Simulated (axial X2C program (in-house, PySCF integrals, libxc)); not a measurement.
## AtBr⁺: relativistic diatomic calculation

System: AtBr⁺, single determinant with Ω = 3/2.
Method: PBE0, two-component X2C with atomic mean-field Coulomb and Gaunt terms, At dyall-cv3z, Br dyall-cv3z (cores contracted) (axial X2C program (in-house, PySCF integrals, libxc)).

### The program's output
```
two-component X2C + atomic mean field  PBE0
basis functions 250  fitting functions 1395  grid points 5805
iter        total energy     max residual
   1     -25489.565977381     5.55e-05
   2     -25489.565977381     3.25e-06
converged
one-electron -36043.59084749  Coulomb 10466.54260025  exact exchange -126.40862364  xc functional -387.11656451  nuclear repulsion 624.97110063  atomic mean-field constant -23.96364263
```

### The points of the curve

```
R (Å)    E (hartree)  dipole (D; origin at the first atom, positive when the second is positive)  highest filled (eV)  lowest empty (eV)
2.368  −25489.559060                                                                        2.07               −13.28             −10.80
2.443  −25489.564492                                                                        2.00               −13.37             −10.90
2.519  −25489.565977                                                                        1.93               −13.45             −10.99
2.607  −25489.564109                                                                        1.87               −13.53             −11.08
2.695  −25489.559573                                                                        1.83               −13.59             −11.17
```

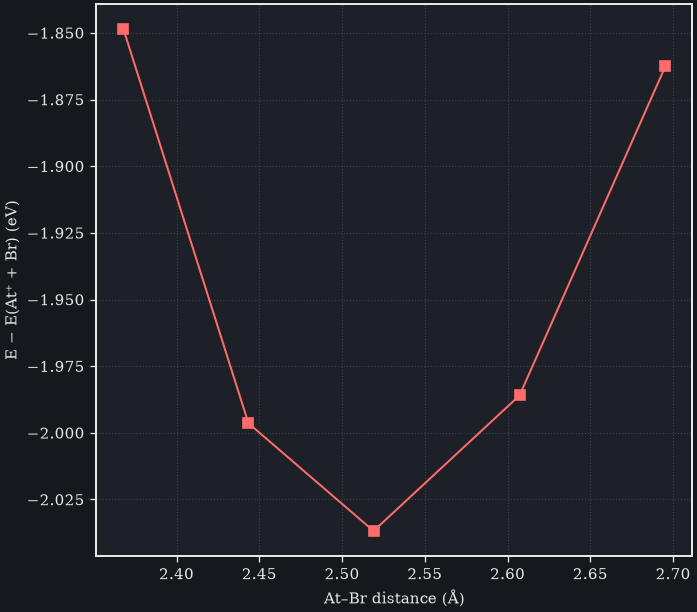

*Energy at 5 bond lengths, for one set of occupations held fixed; the line joins the points.*

A polynomial of degree 3 through 5 points gives rₑ = 2.516 Å, ωₑ = 256.5 cm⁻¹ and Bₑ = 0.04643 cm⁻¹. The minimum lies 2.04 eV below At⁺ + Br, each computed as one determinant at the same level.

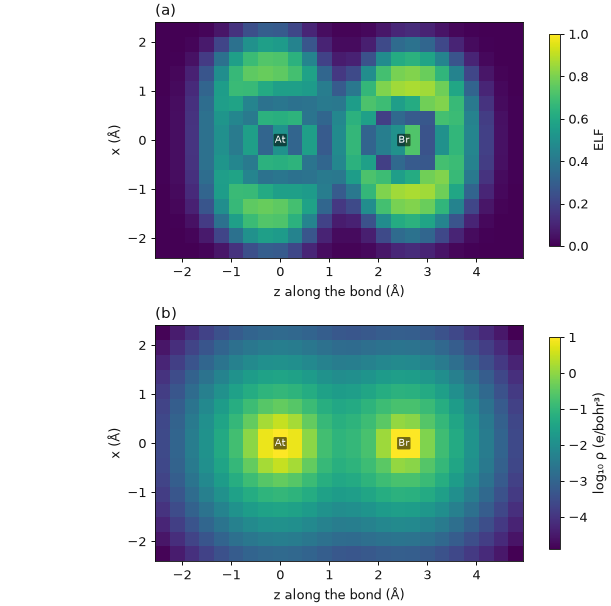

*(a) electron localisation function; (b) electron density on a logarithmic scale, in a plane that holds the axis, at 2.52 Å, on points 0.3 Å apart (one half computed, the other mirrored); the structure near the nuclei is finer than these points.*

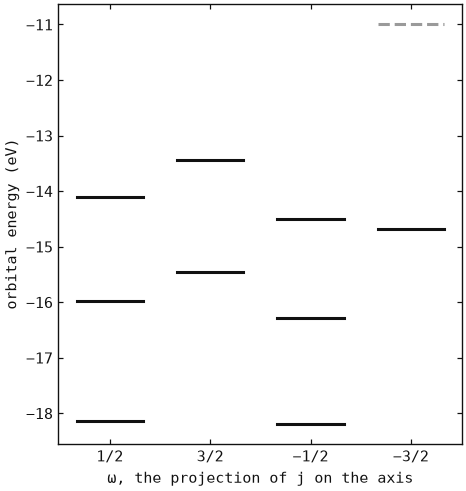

*Orbital energies near the frontier at 2.52 Å, filled (solid) and empty (dashed).*

The highest filled spinor (3/2; 61 % At p, 37 % Br p) lies at −13.45 eV, the lowest empty one (−3/2; 74 % At p, 24 % Br p) at −10.99 eV.

### The input
```
{"zs": [85, 35], "q": 1, "bas": ["dyall-cv3z", "dyall-cv3z"], "levels": ["PBE0", "HF", "TPSSh"], "cc": true, "r0": 2.61, "thr": -1.0, "nmax": 90, "npts": 10, "nst": 2, "ntry": 6}
```

The line is the task of a batch: nuclear charges, charge, bases, the levels to run, a first guess of the distance and further settings. This report covers PBE0 with spin-orbit coupling. The log is that of the reference distance 2.519 Å, started from orbitals converged before.

Launched within a batch (the task file carries these settings):
```bash
python <driver script> task.json out
```

### Summary

- outcome: converged
- bond length rₑ: 2.516 Å
- ωₑ: 256.5 cm⁻¹
- energy at the minimum: −25489.56598 hartree
- depth below the fragments: 2.04 eV
- hardware: 1 thread of Arm Neoverse V1, 24 GiB of memory available, shared host
- wall time: 9.7 s
- peak memory: 0.95 GiB

### Remarks

Limits: 5 of the 10 points asked for were kept.
